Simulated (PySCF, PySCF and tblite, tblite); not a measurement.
# C5H7NO2: a path driven as rotation about a bond, and NMR exchange, part 2 of 2

PySCF and tblite. Atoms count from 0. The steps go on from the part before.

## 10. Single-point energy: PBE0/pcSseg-1 in cyclohexane

The job: settings as JSON, then the geometry in Å.

```
{"job": {"kind": "sp", "xc": "PBE0", "basis": "pcSseg-1", "solvent": "cyclohexane", "pop": false}, "charge": 0, "multiplicity": 1}
C      0.097479     2.547942     1.467644
C      0.260283     1.889808     0.475867
C      0.478343     1.100049    -0.704028
O      0.673661     1.534214    -1.801624
N      0.453591    -0.314693    -0.362200
C     -0.540423    -1.031536    -1.139907
O      1.761287    -0.832604    -0.662717
C      2.418037    -1.217307     0.519486
H     -0.049641     3.120927     2.336503
H     -0.395498    -0.906553    -2.217997
H     -0.471975    -2.086829    -0.883011
H     -1.519515    -0.649980    -0.853206
H      3.369908    -1.629889     0.190350
H      2.593220    -0.361286     1.178630
H      1.848253    -1.978394     1.060239
```

What it wrote:

```text
coarse grid: 13008 points
cycle   1  E = -399.0532869864  dE =  1.228e+00  |g| = 9.211e-01  |ddm| = 3.574e+00
cycle   2  E = -398.5708112123  dE =  4.825e-01  |g| = 1.854e+00  |ddm| = 2.194e+00
cycle   3  E = -399.2085310752  dE = -6.377e-01  |g| = 1.947e-01  |ddm| = 1.606e+00
cycle   4  E = -399.2155769237  dE = -7.046e-03  |g| = 9.440e-02  |ddm| = 2.424e-01
cycle   5  E = -399.2171416293  dE = -1.565e-03  |g| = 3.045e-02  |ddm| = 8.419e-02
cycle   6  E = -399.2173081369  dE = -1.665e-04  |g| = 8.672e-03  |ddm| = 2.501e-02
cycle   7  E = -399.2173220557  dE = -1.392e-05  |g| = 3.317e-03  |ddm| = 7.477e-03
cycle   8  E = -399.2173243108  dE = -2.255e-06  |g| = 1.213e-03  |ddm| = 2.860e-03
final grid: 127056 points
cycle   9  E = -399.2864853185  dE = -1.286e-05  |g| = 1.467e-02  |ddm| = 5.190e-02
cycle  10  E = -399.2863871800  dE =  9.814e-05  |g| = 2.744e-02  |ddm| = 2.801e-02
cycle  11  E = -399.2865244019  dE = -1.372e-04  |g| = 2.983e-03  |ddm| = 1.946e-02
cycle  12  E = -399.2865261409  dE = -1.739e-06  |g| = 5.160e-04  |ddm| = 2.121e-03
cycle  13  E = -399.2865261892  dE = -4.834e-08  |g| = 1.944e-04  |ddm| = 5.219e-04
cycle  14  E = -399.2865261966  dE = -7.452e-09  |g| = 7.164e-05  |ddm| = 1.609e-04
cycle  15  E = -399.2865261977  dE = -1.033e-09  |g| = 2.674e-05  |ddm| = 7.238e-05
cycle  16  E = -399.2865261978  dE = -1.656e-10  |g| = 7.342e-06  |ddm| = 2.396e-05
converged SCF energy = -399.2865261978
```

Run time: 12 s. Hardware: 1 thread of Intel Xeon Platinum 8488C, shared host; peak memory 0.64 GiB.

This run: HOMO -7.12 eV, LUMO -2.21 eV; dipole 3.55 D.

## 11. Kinetics and line shapes

The job: settings as JSON, then the geometry in Å.

```
{"job": {"smiles": "C#CC(=O)N(C)OC", "charge": 0, "mult": 1, "motion": "rotation", "what": "amide", "atoms": [2, 4], "drives": [{"terms": [["t", [1, 2, 4, 5], 0.25], ["t", [1, 2, 4, 6], 0.25], ["t", [3, 2, 4, 5], 0.25], ["t", [3, 2, 4, 6], 0.25]], "by": 180, "n": 12}], "flip": [2, 4], "study": "path", "level": {"kind": "nmr", "xc": "PBE0", "basis": "pcSseg-1", "solvent": "cyclohexane"}, "fields": [60, 80, 900], "first": 5, "seed": 44, "kind": "path"}, "charge": 0, "multiplicity": 1}
C     -0.945242     2.792079     0.387010
C     -0.108227     1.956541     0.187105
C      0.962556     1.027780    -0.087240
O      2.071816     1.369291    -0.442640
N      0.609453    -0.273891     0.071222
C      1.538667    -1.358442    -0.106964
O     -0.662139    -0.609860     0.532240
C     -1.590286    -0.837303    -0.515058
H     -1.690379     3.508450     0.573530
H      1.620456    -1.935106     0.815862
H      1.217021    -2.016210    -0.917773
H      2.502022    -0.918343    -0.356358
H     -2.525225    -1.072887    -0.012636
H     -1.716746     0.056611    -1.131997
H     -1.288162    -1.680721    -1.142631
```

What it wrote:

```text
stationary points (kcal/mol above the start)
  n  kind          group   xTB      DFT    lowest mode
  0  minimum      C1       0.00     0.00      87.0
  1  saddle       C1      17.45    16.49     -81.8
  2  saddle       C1      17.91    18.33     -92.4
  3  minimum      C1       2.16     2.02      56.2

GFN2-xTB energies: T/K, barrier G, reaction G (kcal/mol), k forward, k back (1/s)
 150.00    17.09     2.08    4.6e-13   4.95e-10
 200.00    17.18     2.08   8.94e-07   0.000168
 250.00    17.29     2.09    0.00548      0.365
 298.15    17.40     2.10       1.56       53.7
 350.00    17.53     2.11        122   2.54e+03
 400.00    17.66     2.13   2.84e+03   4.12e+04
 500.00    17.96     2.17   2.35e+05   2.09e+06

PBE0/pcSseg-1 + D3(BJ), IEF-PCM cyclohexane energies: T/K, barrier G, reaction G (kcal/mol), k forward, k back (1/s)
 150.00    16.14     1.94   9.66e-12   6.44e-09
 200.00    16.23     1.94   7.83e-06    0.00103
 250.00    16.33     1.94     0.0283       1.42
 298.15    16.44     1.95       5.76        156
 350.00    16.57     1.97        350   5.92e+03
 400.00    16.71     1.98   6.79e+03   8.25e+04
 500.00    17.00     2.03   4.45e+05   3.43e+06
```

Barriers by level (kcal/mol; entropies in cal/(mol K)). Zero-point and thermal terms come from xTB in every row. ΔG‡ leaves symmetry out; the rate counts one path and all 2 saddles; effective ΔG‡, where given, is the barrier that would give that rate by Eyring's equation alone:

```
                                      level    ΔE‡  with zero-point    ΔH‡   ΔS‡  ΔG‡ (298 K)  ΔE of reaction  k at 298 K (1/s)  effective ΔG‡
                                   GFN2-xTB  17.45            16.95  16.53  -2.9        17.40            2.16               1.6          17.19
PBE0/pcSseg-1 + D3(BJ), IEF-PCM cyclohexane  16.49            15.99  15.57  -2.9        16.44            2.02               5.8          16.42
```

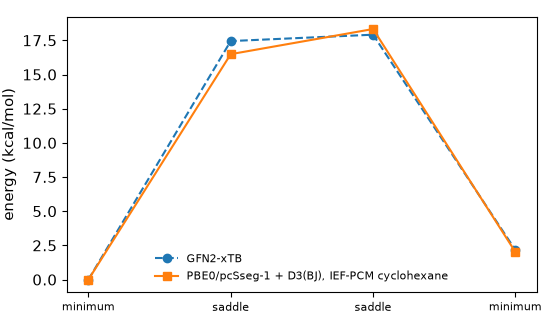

The xTB stationary points, at both levels.

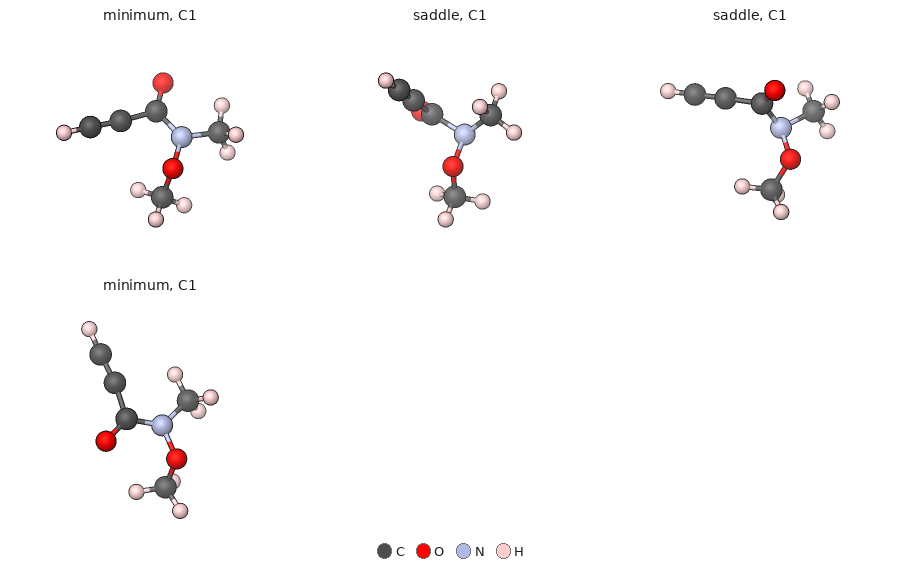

The stationary points in order.

Sites that the driver pairs across this motion, and where their lines would merge (no couplings; faster rotations, inversion at nitrogen or exchange between molecules can average them sooner):

```
nucleus                          sites: shielding (ppm)  proton frequency (MHz)  spread (Hz)  coalescence (K)  lines at 298 K
    ¹³C                      C5: 157.4; C5 (end): 150.3                     900         1612        not given               –
    ¹⁷O                      O3: -59.9; O3 (end): -71.3                     900         1388        not given               –
    ¹⁷O                      O6: 195.3; O6 (end): 188.8                     900          794        not given               –
    ¹⁵N                        N4: 44.2; N4 (end): 52.4                     900          747        not given               –
    ¹³C                      C7: 124.8; C7 (end): 126.9                     900          472        not given               –
    ¹³C                        C2: 32.6; C2 (end): 34.5                     900          424        not given               –
    ¹³C                        C0: 99.5; C0 (end): 98.3                     900          286        not given               –
     ¹H  H9, H10, H11: 28.27; H9, H10, H11 (end): 28.04                     900          203        not given               –
```

A dash: the driver gave no coalescence for this row (it judged the minor form too scarce).

Rows that set an atom against itself at the end compare its shielding in the two forms.

Lines of quadrupolar nuclei are broad, so their coalescence could hardly be seen.

## 12. Outcome

What follows sums up all 2 parts.

```
                                             quantity                               value
barrier (PBE0/pcSseg-1 + D3(BJ), IEF-PCM cyclohexane)  ΔE‡ 16.5, ΔG‡(298 K) 16.4 kcal/mol
                                   barrier (GFN2-xTB)                   ΔE‡ 17.4 kcal/mol
                                        rate at 298 K                             5.8 s⁻¹
                                      end of the path         2.0 kcal/mol from the start
```

DFT puts the top 16.5 kcal/mol above the start (xTB: 17.4); the rate from the DFT barrier is 5.8 s⁻¹ at 298 K. An error of 1.4 kcal/mol changes that rate tenfold.
